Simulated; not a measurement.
# Geometry relaxation, with input and output: CoH₁₁C₂₀ (part 1 of 4)

The run: geometry relaxation of CoH₁₁C₂₀ (slab, 32 atoms in the cell). Method and program: DFT LDA, scalar-relativistic, plane waves, PAW, PAW set soft_1, spin-polarised.

The input holds or restrains some coordinates. Forces given for the steps count only the free coordinates. It belongs to a series of runs on one base structure; here: end point B relaxed. Figures and captions count atoms from 1; the log counts them from 0 in places.

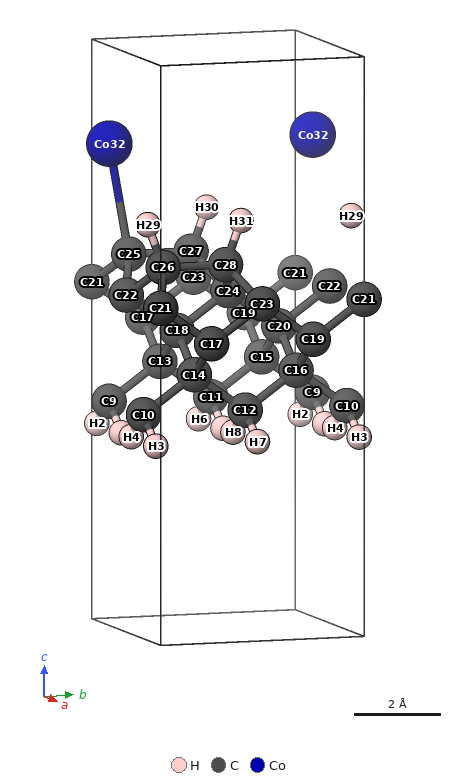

Fig. 1: The structure as given in the input (ball-and-stick view of the cell of the calculation, with the vacuum cut short, seen slightly off an axis; atoms are numbered from 1 in the order of the input). An atom can appear more than once, as a periodic image.

## Input
```yaml
crystal:
  lattice:
    - [5.048742, 0.0, 0.0]
    - [0.0, 5.048742, 0.0]
    - [0.0, 0.0, 17.135561]
  atoms:
    - { symbol: H, position: [0.42778688, 0.0, 0.05835817] }
    - { symbol: H, position: [0.07221316, 0.0, 0.05835817] }
    - { symbol: H, position: [0.92778692, 0.0, 0.05835817] }
    - { symbol: H, position: [0.5722132, 0.0, 0.05835817] }
    - { symbol: H, position: [0.42778688, 0.50000004, 0.05835817] }
    - { symbol: H, position: [0.07221316, 0.50000004, 0.05835817] }
    - { symbol: H, position: [0.92778692, 0.50000004, 0.05835817] }
    - { symbol: H, position: [0.5722132, 0.50000004, 0.05835817] }
    - { symbol: C, position: [0.25000002, 0.0, 0.0953981] }
    - { symbol: C, position: [0.75000006, 0.0, 0.0953981] }
    - { symbol: C, position: [0.25000002, 0.50000004, 0.0953981] }
    - { symbol: C, position: [0.75000006, 0.50000004, 0.0953981] }
    - { symbol: C, position: [0.25000002, 0.25000002, 0.14748277] }
    - { symbol: C, position: [0.75000006, 0.25000002, 0.14748277] }
    - { symbol: C, position: [0.25000002, 0.75000006, 0.14748277] }
    - { symbol: C, position: [0.75000006, 0.75000006, 0.14748277] }
    - { symbol: C, position: [0.0, 0.25000002, 0.19956744] }
    - { symbol: C, position: [0.50000004, 0.25000002, 0.19956744] }
    - { symbol: C, position: [0.0, 0.75000006, 0.19956744] }
    - { symbol: C, position: [0.50000004, 0.75000006, 0.19956744] }
    - { symbol: C, position: [0.0, 0.0, 0.25165211] }
    - { symbol: C, position: [0.50000004, 0.0, 0.25165211] }
    - { symbol: C, position: [0.0, 0.50000004, 0.25165211] }
    - { symbol: C, position: [0.50000004, 0.50000004, 0.25165211] }
    - { symbol: C, position: [0.25000002, 0.0969069, 0.29790096] }
    - { symbol: C, position: [0.75000006, 0.0969069, 0.29790096] }
    - { symbol: C, position: [0.25000002, 0.40309314, 0.29790096] }
    - { symbol: C, position: [0.75000006, 0.40309314, 0.29790096] }
    - { symbol: H, position: [0.75000006, 0.0208818, 0.3580601] }
    - { symbol: H, position: [0.25000002, 0.47911824, 0.3580601] }
    - { symbol: H, position: [0.75000006, 0.47911824, 0.3580601] }
    - { symbol: Co, position: [1.25220918, 0.00059383, 0.45201675], spin: 1.0 }
magnetization:
  spin_polarized: true
basis:
  ecutwfc: 420.0
kpoints:
  mp_grid: { grid: [3, 3, 1] }
hamiltonian:
  xc: lda
  pseudopotentials: { kind: paw, paw: { folder: soft_1 } }
scf:
  occupations: { method: fermi_dirac, width: 0.02 }
  lower_state_search: "off"
relax:
  f_tol: 0.03
  max_steps: 60
  adjacent_minimum: "off"
  constraints: [{ sites: [0, 1, 2, 3, 4, 5, 6, 7, 8, 9, 10, 11, 12, 13, 14, 15] }]
```

Run on 4 threads of Arm Neoverse V1, 24 GiB of memory available, shared host.

Command:
```bash
dft run input.yaml --threads 4 --pin off --max-ram 10240MiB --backend cpu --events-out ev --progress --plain --runs-dir out
```

## Output
```
Warning: [file] the record states the generating functional pbe (its physics header spells it `PBE`), which answers neither for hamiltonian.xc's functional nor for the lda family's — results may be inconsistent (PPs are generated against a specific XC)
Warning: [file] the record states the generating functional pbe (its physics header spells it `PBE`), which answers neither for hamiltonian.xc's functional nor for the lda family's — results may be inconsistent (PPs are generated against a specific XC)
Warning: [file] the record states the generating functional pbe (its physics header spells it `PBE`), which answers neither for hamiltonian.xc's functional nor for the lda family's — results may be inconsistent (PPs are generated against a specific XC)
Engine: dft, aarch64-unknown-linux-gnu
Pseudopotentials: kind: paw
Pseudopotential: H, paw, valence charge 1, recommended cutoff 420 eV (normal), [file]
Pseudopotential: C, paw, valence charge 4, recommended cutoff 420 eV (normal), [file]
Pseudopotential: Co, paw, valence charge 17, recommended cutoff 420 eV (normal), [file]
Functional definition: SPW92
  exchange = slater_x
  correlation = pw_c
Crystal: 32 atoms, lattice volume = 436.782 Å³
Basis set: ecut = 420 eV, 8525 PW (Γ)
Bands: 87, of which v1, the nominal top of the filled ones, is band 54 counted from 1 (53 counted from 0)
Symmetry: 1 space group operations
Space group: P1 (ITA 1), of the structure as read, at distance tolerance 7.6e-5 Å
Magnetic group: BNS 1.1 (UNI 1), of the structure as read, at distance tolerance 7.6e-5 Å
k-points: 5 of 9 (time reversal used)
Non-local potential: H, projectors of the file, l = 0: 2, l = 1: 1
Non-local potential: C, projectors of the file, l = 0: 2, l = 1: 2, l = 2: 1
Non-local potential: Co, projectors of the file, l = 0: 3, l = 1: 2, l = 2: 3, l = 3: 1
PAW form: soft (Blöchl's): semilocal exchange-correlation on the pseudo side does not see the compensation charge
PAW frozen core: C, regenerated for the run's functional, and the local potential with it (the file was generated under x = pbe(κ = 0.804, μ = 0.2195149727645171), c = pbe(β = 0.06672455060314922))
PAW frozen core: Co, regenerated for the run's functional, and the local potential with it (the file was generated under x = pbe(κ = 0.804, μ = 0.2195149727645171), c = pbe(β = 0.06672455060314922))
PAW one-centre angular grid: H, 110 points (default); XC on 64 Gauss nodes
PAW one-centre angular grid: C, 110 points (default); XC on 64 Gauss nodes
PAW one-centre angular grid: Co, 590 points (default); XC on 64 Gauss nodes
Initial density: superposition of atomic densities (neutral atoms: chi_scale 0, normalization atom)
Starting moments: Σ|m| = 1 μB on 1 of 32 sites
Initial wavefunctions: pseudopotential atomic-orbital guess
Functional: x = slater, c = lda
SCF iter   1: F=—  HF=-10089.036193 eV  |F-HF|=—  |Δ(HF+E_count)|=         —  Δρ=6.24e-2 (↑6.24e-2 ↓4.68e-2)  dr2=4.65e1  dr2_m=1.56e0  M=2.000 μB ∫|m|=2.001 μB  β_m=1.00  ethr=3.10e-3  ⟨swp⟩=7.9  Hψ=4600  notcnv=0  defer=152
preconditioner: auto → LDOS  [metal: Δε(μ)=0.006 eV  Ē_g=15.737 eV  σ=0.020 eV  W_gap=0.07  n_scr=74 (ndim 8)  ℏωp=17.8 eV  f_vac=0.478  D(μ)=33.40/eV (n_scr^D=356)]
spin=Collinear: LDOS preconditioning applied to the charge; magnetization (m = ρ↑ − ρ↓) channel mixes plain (no charge-response kernel on spin).
SCF iter   2: F=—  HF=-10078.684515 eV  |F-HF|=—  |Δ(HF+E_count)|=    1.04e1  Δρ=8.47e-2 (↑3.17e-2 ↓8.47e-2)  dr2=6.31e1  dr2_m=3.95e0  M=0.896 μB ∫|m|=0.897 μB  β_m=0.30  ethr=3.10e-3  ⟨swp⟩=3.4  Hψ=1695  notcnv=0  defer=245
preconditioner: auto → Resta (q_TF=auto, 2.161 Å⁻¹)  ε∞=2.4  [insulator: Δε(μ)=0.061 eV  Ē_g=14.964 eV  σ=0.020 eV  W_gap=0.59  n_scr=74 (ndim 8)  ℏωp=17.8 eV  f_vac=0.482  D(μ)=4.47/eV (n_scr^D=18)  ε∞_Penn≈2.4  vacuum switching on, ρ_ref=1.6e-2 e/Å³]
spin=Collinear: Resta preconditioning applied to the charge; magnetization (m = ρ↑ − ρ↓) channel mixes plain (no charge-response kernel on spin).
SCF iter   3: F=—  HF=-10103.904865 eV  |F-HF|=—  |Δ(HF+E_count)|=    2.52e1  Δρ=2.01e-1 (↑2.01e-1 ↓1.45e-1)  dr2=1.05e3  dr2_m=3.24e0  M=0.210 μB ∫|m|=0.472 μB  β_m=0.30  ethr=3.10e-3  ⟨swp⟩=4.8  Hψ=1777  notcnv=0  defer=255
SCF iter   4: F=—  HF=-10074.780262 eV  |F-HF|=—  |Δ(HF+E_count)|=    2.91e1  Δρ=2.61e-2 (↑1.81e-2 ↓2.61e-2)  dr2=3.55e1  dr2_m=1.11e-1  M=0.667 μB ∫|m|=0.827 μB  β_m=0.30  ethr=3.10e-3  ⟨swp⟩=3.8  Hψ=1739  notcnv=0  defer=256
SCF iter   5: F=—  HF=-10073.148128 eV  |F-HF|=—  |Δ(HF+E_count)|=    1.63e0  Δρ=2.61e-2 (↑2.33e-2 ↓2.61e-2)  dr2=1.68e0  dr2_m=2.00e0  M=1.983 μB ∫|m|=2.057 μB  β_m=1.00  ethr=3.10e-3  ⟨swp⟩=2.3  Hψ=1111  notcnv=0  defer=278
SCF iter   6: F=—  HF=-10072.631262 eV  |F-HF|=—  |Δ(HF+E_count)|=   5.17e-1  Δρ=3.26e-2 (↑6.10e-3 ↓3.26e-2)  dr2=1.15e1  dr2_m=1.08e0  M=1.229 μB ∫|m|=1.477 μB  β_m=0.30  ethr=1.56e-3  ⟨swp⟩=3.0  Hψ=1645  notcnv=0  defer=262
SCF iter   7: F=—  HF=-10072.742400 eV  |F-HF|=—  |Δ(HF+E_count)|=   1.11e-1  Δρ=1.68e-2 (↑5.17e-3 ↓1.68e-2)  dr2=1.05e0  dr2_m=3.91e-1  M=2.020 μB ∫|m|=2.320 μB  β_m=1.00  ethr=1.56e-3  ⟨swp⟩=2.5  Hψ=1026  notcnv=0  defer=265
SCF iter   8: F=—  HF=-10072.702945 eV  |F-HF|=—  |Δ(HF+E_count)|=   3.95e-2  Δρ=1.27e-2 (↑5.29e-3 ↓1.27e-2)  dr2=1.60e0  dr2_m=9.69e-2  M=2.211 μB ∫|m|=2.531 μB  β_m=1.00  ethr=9.71e-4  ⟨swp⟩=2.4  Hψ=1097  notcnv=0  defer=255
SCF iter   9: F=—  HF=-10072.857478 eV  |F-HF|=—  |Δ(HF+E_count)|=   1.55e-1  Δρ=2.14e-2 (↑3.55e-3 ↓2.14e-2)  dr2=7.34e-1  dr2_m=5.43e-1  M=2.000 μB ∫|m|=2.380 μB  β_m=0.30  ethr=9.71e-4  ⟨swp⟩=3.4  Hψ=810  notcnv=0  defer=255
SCF iter  10: F=—  HF=-10072.946418 eV  |F-HF|=—  |Δ(HF+E_count)|=   8.89e-2  Δρ=1.16e-2 (↑3.16e-3 ↓1.16e-2)  dr2=9.21e-1  dr2_m=8.52e-2  M=2.204 μB ∫|m|=2.597 μB  β_m=1.00  ethr=6.80e-4  ⟨swp⟩=3.0  Hψ=1134  notcnv=0  defer=266
SCF iter  11: F=—  HF=-10073.007236 eV  |F-HF|=—  |Δ(HF+E_count)|=   6.08e-2  Δρ=9.55e-3 (↑5.63e-3 ↓9.55e-3)  dr2=8.57e-1  dr2_m=1.96e-2  M=2.207 μB ∫|m|=2.645 μB  β_m=1.00  ethr=6.80e-4  ⟨swp⟩=1.8  Hψ=612  notcnv=0  defer=266
SCF iter  12: F=—  HF=-10073.066519 eV  |F-HF|=—  |Δ(HF+E_count)|=   5.93e-2  Δρ=1.83e-2 (↑4.21e-3 ↓1.83e-2)  dr2=4.27e-1  dr2_m=3.87e-1  M=2.004 μB ∫|m|=2.498 μB  β_m=0.30  ethr=6.80e-4  ⟨swp⟩=2.3  Hψ=941  notcnv=0  defer=256
SCF iter  13: F=—  HF=-10073.077036 eV  |F-HF|=—  |Δ(HF+E_count)|=   1.05e-2  Δρ=7.82e-3 (↑4.31e-3 ↓7.82e-3)  dr2=4.35e-1  dr2_m=2.09e-2  M=2.099 μB ∫|m|=2.615 μB  β_m=1.00  ethr=3.96e-4  ⟨swp⟩=2.1  Hψ=1088  notcnv=0  defer=256
SCF iter  14: F=—  HF=-10073.122813 eV  |F-HF|=—  |Δ(HF+E_count)|=   4.58e-2  Δρ=2.48e-2 (↑3.38e-3 ↓2.48e-2)  dr2=3.64e0  dr2_m=6.57e-1  M=1.526 μB ∫|m|=2.105 μB  β_m=0.30  ethr=3.96e-4  ⟨swp⟩=3.0  Hψ=902  notcnv=0  defer=255
SCF iter  15: F=—  HF=-10073.123142 eV  |F-HF|=—  |Δ(HF+E_count)|=   3.28e-4  Δρ=9.95e-3 (↑3.22e-3 ↓9.95e-3)  dr2=3.72e-1  dr2_m=6.23e-2  M=2.010 μB ∫|m|=2.568 μB  β_m=1.00  ethr=3.96e-4  ⟨swp⟩=2.4  Hψ=1011  notcnv=0  defer=255
SCF iter  16: F=—  HF=-10073.763050 eV  |F-HF|=—  |Δ(HF+E_count)|=   6.40e-1  Δρ=4.92e-2 (↑8.93e-3 ↓4.92e-2)  dr2=1.73e1  dr2_m=2.09e0  M=1.099 μB ∫|m|=1.569 μB  β_m=0.30  ethr=3.45e-4  ⟨swp⟩=3.3  Hψ=1392  notcnv=0  defer=265
SCF iter  17: F=—  HF=-10073.062778 eV  |F-HF|=—  |Δ(HF+E_count)|=   7.00e-1  Δρ=1.12e-2 (↑4.58e-3 ↓1.12e-2)  dr2=2.15e-1  dr2_m=2.22e-1  M=2.000 μB ∫|m|=2.473 μB  β_m=1.00  ethr=3.45e-4  ⟨swp⟩=2.7  Hψ=1400  notcnv=0  defer=256
SCF iter  18: F=—  HF=-10073.071289 eV  |F-HF|=—  |Δ(HF+E_count)|=   8.51e-3  Δρ=8.65e-3 (↑3.45e-3 ↓8.65e-3)  dr2=4.93e-1  dr2_m=5.43e-2  M=2.100 μB ∫|m|=2.583 μB  β_m=0.30  ethr=1.99e-4  ⟨swp⟩=2.8  Hψ=1032  notcnv=0  defer=260
Mixer restart at iter 18: flushing history
spin-set hold released at iteration 18 (site moments' squared step at or under half its running peak, from the soft ceiling on): the magnetisation degrees of freedom join the quasi-Newton model from the next iteration; the mixer history was flushed
SCF iter  19: F=—  HF=-10073.483601 eV  |F-HF|=—  |Δ(HF+E_count)|=   4.12e-1  Δρ=5.35e-2 (↑6.80e-3 ↓5.35e-2)  dr2=2.61e1  dr2_m=2.61e0  M=0.903 μB ∫|m|=1.365 μB  β_m=0.08  ethr=1.99e-4  ⟨swp⟩=3.2  Hψ=1389  notcnv=0  defer=260  recentre
SCF iter  20: F=—  HF=-10073.084474 eV  |F-HF|=—  |Δ(HF+E_count)|=   3.99e-1  Δρ=8.31e-3 (↑3.08e-3 ↓8.31e-3)  dr2=4.92e-1  dr2_m=5.33e-2  M=2.101 μB ∫|m|=2.585 μB  β_m=0.04  ethr=1.99e-4  ⟨swp⟩=3.1  Hψ=1667  notcnv=0  defer=260
SCF iter  21: F=—  HF=-10073.084380 eV  |F-HF|=—  |Δ(HF+E_count)|=   9.44e-5  Δρ=5.48e-3 (↑2.51e-3 ↓5.48e-3)  dr2=2.09e-1  dr2_m=2.68e-2  M=2.015 μB ∫|m|=2.536 μB  β_m=0.07  ethr=1.99e-4  ⟨swp⟩=1.7  Hψ=1029  notcnv=0  defer=256
SCF iter  22: F=—  HF=-10073.093677 eV  |F-HF|=—  |Δ(HF+E_count)|=   9.30e-3  Δρ=4.22e-3 (↑1.92e-3 ↓4.22e-3)  dr2=9.73e-2  dr2_m=1.71e-2  M=2.002 μB ∫|m|=2.516 μB  β_m=0.03  ethr=1.93e-4  ⟨swp⟩=1.3  Hψ=617  notcnv=0  defer=256
[...]
  greatest PAW one-centre occupation: 1.004 electrons in one spin orbital (limit 2), on the Co atom at site 31 (counted from 0), in its partial waves of l = 1
relax step   1: F+E_penalty+E_count = -10073.13862816 eV  Δ(F+E_penalty+E_count) = +0.000e0 eV  max|allowed force component| = 4.080e0 eV/Å  Δτ_max = 0.0000 Å  (47 SCF iters, dr2 threshold 2.25e-5 eV, accepted)
Initial density: handed on by an earlier stage of this run
Starting moments: Σ|m| = 1 μB on 1 of 32 sites; this step starts from the density that it was given
Initial wavefunctions: those handed on with the density
preconditioner: auto → Resta (q_TF=auto, 2.161 Å⁻¹)  ε∞=2.6  [insulator: Δε(μ)=0.183 eV  Ē_g=14.242 eV  σ=0.020 eV  W_gap=0.98  n_scr=74 (ndim 8)  ℏωp=17.8 eV  f_vac=0.516  D(μ)=0.62/eV (n_scr^D=2)  ε∞_Penn≈2.6  vacuum switching on, ρ_ref=1.5e-2 e/Å³]
spin=Collinear: Resta preconditioning applied to the charge; magnetization (m = ρ↑ − ρ↓) channel mixes plain (no charge-response kernel on spin).
preconditioner: auto → LDOS  [metal: Δε(μ)=0.005 eV  Ē_g=14.184 eV  σ=0.020 eV  W_gap=0.07  n_scr=74 (ndim 8)  ℏωp=17.8 eV  f_vac=0.516  D(μ)=21.24/eV (n_scr^D=204)]
spin=Collinear: LDOS preconditioning applied to the charge; magnetization (m = ρ↑ − ρ↓) channel mixes plain (no charge-response kernel on spin).
relax step   2: F+E_penalty+E_count = -10074.62261479 eV  Δ(F+E_penalty+E_count) = -1.484e0 eV  max|allowed force component| = 2.231e0 eV/Å  Δτ_max = 0.1964 Å  (11 SCF iters, dr2 threshold 1.00e-4 eV, accepted)
preconditioner: auto → Resta (q_TF=auto, 2.161 Å⁻¹)  ε∞=2.6  [insulator: Δε(μ)=0.068 eV  Ē_g=14.208 eV  σ=0.020 eV  W_gap=0.65  n_scr=74 (ndim 8)  ℏωp=17.8 eV  f_vac=0.523  D(μ)=8.14/eV (n_scr^D=50)  ε∞_Penn≈2.6  vacuum switching on, ρ_ref=1.5e-2 e/Å³]
spin=Collinear: Resta preconditioning applied to the charge; magnetization (m = ρ↑ − ρ↓) channel mixes plain (no charge-response kernel on spin).
relax step   3: F+E_penalty+E_count = -10075.24580705 eV  Δ(F+E_penalty+E_count) = -6.232e-1 eV  max|allowed force component| = 2.323e0 eV/Å  Δτ_max = 0.1952 Å  (17 SCF iters, dr2 threshold 1.00e-4 eV, accepted)
preconditioner: auto → Resta (q_TF=auto, 2.161 Å⁻¹)  ε∞=2.6  [insulator: Δε(μ)=0.071 eV  Ē_g=14.213 eV  σ=0.020 eV  W_gap=0.68  n_scr=74 (ndim 8)  ℏωp=17.8 eV  f_vac=0.530  D(μ)=5.80/eV (n_scr^D=28)  ε∞_Penn≈2.6  vacuum switching on, ρ_ref=1.5e-2 e/Å³]
spin=Collinear: Resta preconditioning applied to the charge; magnetization (m = ρ↑ − ρ↓) channel mixes plain (no charge-response kernel on spin).
Mixer restart at iter 40: flushing history
relax step   4: F+E_penalty+E_count = -10075.70150700 eV  Δ(F+E_penalty+E_count) = -4.557e-1 eV  max|allowed force component| = 1.713e0 eV/Å  Δτ_max = 0.1951 Å  (44 SCF iters, dr2 threshold 1.00e-4 eV, accepted)
preconditioner: auto → Resta (q_TF=auto, 2.161 Å⁻¹)  ε∞=2.6  [insulator: Δε(μ)=0.152 eV  Ē_g=14.257 eV  σ=0.020 eV  W_gap=0.96  n_scr=74 (ndim 8)  ℏωp=17.8 eV  f_vac=0.536  D(μ)=0.95/eV (n_scr^D=2)  ε∞_Penn≈2.6  vacuum switching on, ρ_ref=1.5e-2 e/Å³]
spin=Collinear: Resta preconditioning applied to the charge; magnetization (m = ρ↑ − ρ↓) channel mixes plain (no charge-response kernel on spin).
preconditioner: auto → LDOS  [metal: Δε(μ)=0.018 eV  Ē_g=14.226 eV  σ=0.020 eV  W_gap=0.22  n_scr=74 (ndim 8)  ℏωp=17.8 eV  f_vac=0.536  D(μ)=12.44/eV (n_scr^D=84)]
spin=Collinear: LDOS preconditioning applied to the charge; magnetization (m = ρ↑ − ρ↓) channel mixes plain (no charge-response kernel on spin).
relax step   5: F+E_penalty+E_count = -10075.91872029 eV  Δ(F+E_penalty+E_count) = -2.172e-1 eV  max|allowed force component| = 8.639e-1 eV/Å  Δτ_max = 0.1949 Å  (16 SCF iters, dr2 threshold 1.00e-4 eV, accepted)
preconditioner: auto → Resta (q_TF=auto, 2.161 Å⁻¹)  ε∞=2.5  [insulator: Δε(μ)=0.141 eV  Ē_g=14.288 eV  σ=0.020 eV  W_gap=0.94  n_scr=74 (ndim 8)  ℏωp=17.8 eV  f_vac=0.538  D(μ)=1.18/eV (n_scr^D=2)  ε∞_Penn≈2.5  vacuum switching on, ρ_ref=1.5e-2 e/Å³]
spin=Collinear: Resta preconditioning applied to the charge; magnetization (m = ρ↑ − ρ↓) channel mixes plain (no charge-response kernel on spin).
preconditioner: auto → LDOS  [metal: Δε(μ)=0.038 eV  Ē_g=14.260 eV  σ=0.020 eV  W_gap=0.43  n_scr=74 (ndim 8)  ℏωp=17.8 eV  f_vac=0.537  D(μ)=11.13/eV (n_scr^D=74)]
spin=Collinear: LDOS preconditioning applied to the charge; magnetization (m = ρ↑ − ρ↓) channel mixes plain (no charge-response kernel on spin).
```

Timing: the LDA relaxation behind this (32 atoms in its input) needed 4.5 min of wall time on 4 threads of Arm Neoverse V1. The machine was shared, so the time is rough. The program was a development build.
